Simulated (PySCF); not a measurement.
# Atomic calculation, with input and output: F³⁺

F³⁺, configuration 1s2 2s2 2p2, multiplicity 3. Computed at this level: unrestricted BHandHLYP, aug-cc-pCVTZ-DK, spin-free X2C-1e, Gaussian nucleus (PySCF).

### Input
```python
from pyscf import gto, scf, dft, mp, cc
import basis_set_exchange as bse
mol = gto.M(atom="F 0 0 0", charge=3, spin=2, symmetry="D2h",
            basis=gto.basis.parse(bse.get_basis("aug-cc-pCVTZ-DK", elements=["F"], fmt="nwchem")),
            nucmod="G")
mf = dft.UKS(mol, xc="BHANDHLYP").sfx2c1e()
mf.irrep_nelec = {'Ag': (2, 2), 'B1u': (1, 0), 'B2u': (1, 0)}
mf.kernel()
```

The script is an equivalent of what the driver set up; the driver started from orbitals of its own, so the log can be shorter than this script's would be, and it computed the properties (radii, ⟨L²⟩, response) afterwards. It held the occupations shell by shell, which the script's counts by irreducible representation don't always enforce.

Hardware: 1 CPU thread, shared host.

### Output (extracts)
```
damping factor = 0
level_shift factor = 0
DIIS = <class 'pyscf.scf.diis.CDIIS'>
diis_start_cycle = 1
diis_space = 10
diis_damp = 0
SCF conv_tol = 1e-09
SCF conv_tol_grad = None
number electrons alpha = 4  beta = 2
XC functionals = BHANDHLYP
    A. D. Becke.,  J. Chem. Phys. 98, 1372 (1993)
    Defined through Gaussian implementation.
cycle= 1 E= -95.5923388331834  delta_E= -0.00331  |g|= 0.015  |ddm|= 0.0836
cycle= 2 E= -95.5923813960414  delta_E= -4.26e-05  |g|= 0.00198  |ddm|= 0.00628
cycle= 3 E= -95.5923822806089  delta_E= -8.85e-07  |g|= 0.000116  |ddm|= 0.000934
cycle= 4 E= -95.5923822827031  delta_E= -2.09e-09  |g|= 9.27e-06  |ddm|= 0.000123
cycle= 5 E= -95.592382282716  delta_E= -1.29e-11  |g|= 2.72e-07  |ddm|= 5.29e-06
converged SCF energy = -95.592382282716  <S^2> = 2.0018069  2S+1 = 3.0012044
```

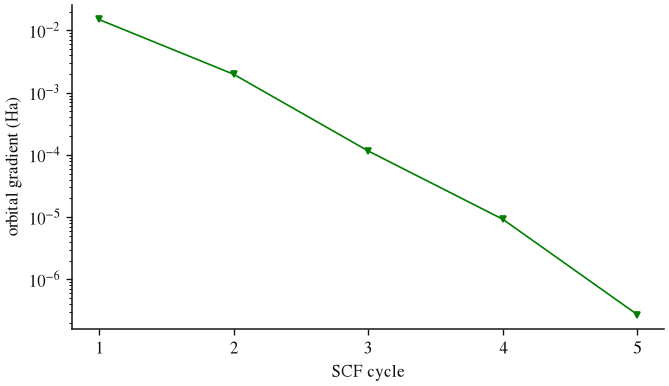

Fig. 1: Convergence: orbital gradient against the SCF cycle. The residual falls at every step. It goes from 0.015 to 2.7×10⁻⁷ in 5 steps.

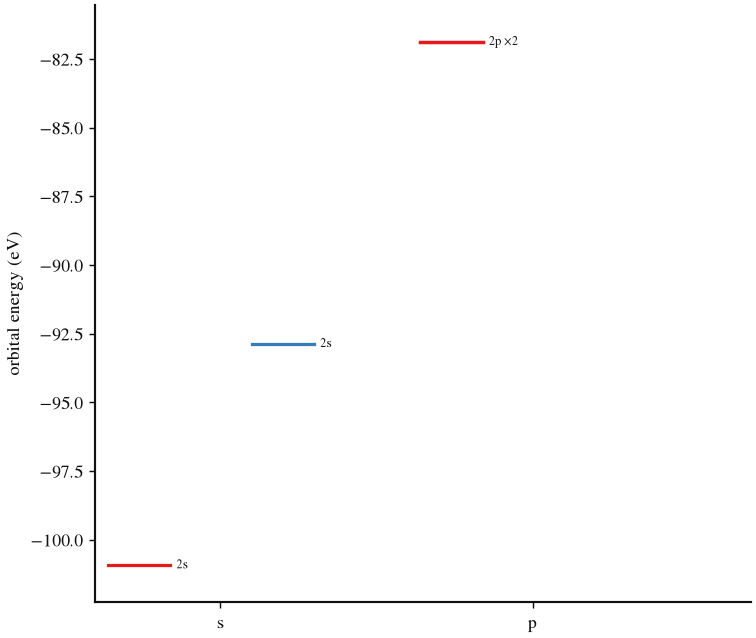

Fig. 2: Orbital energies of the mean field, from the top down to −100.9 eV, by angular momentum, α spin at the left of each column and β at the right; ×n counts the orbitals under one label. The highest filled orbital is 2p α at −81.9 eV, the lowest empty one p α at −67.6 eV.

### Key numbers

- outcome: converged
- total energy: −95.592382 hartree
- ⟨S²⟩: 2.002
- ⟨L²⟩: 2.00
- static polarisability: 0.930 bohr³
- C₆ of the like pair: 0.836 hartree bohr⁶
- SCF iterations: 5
- CPU time: 4.5 s (integrals apart)
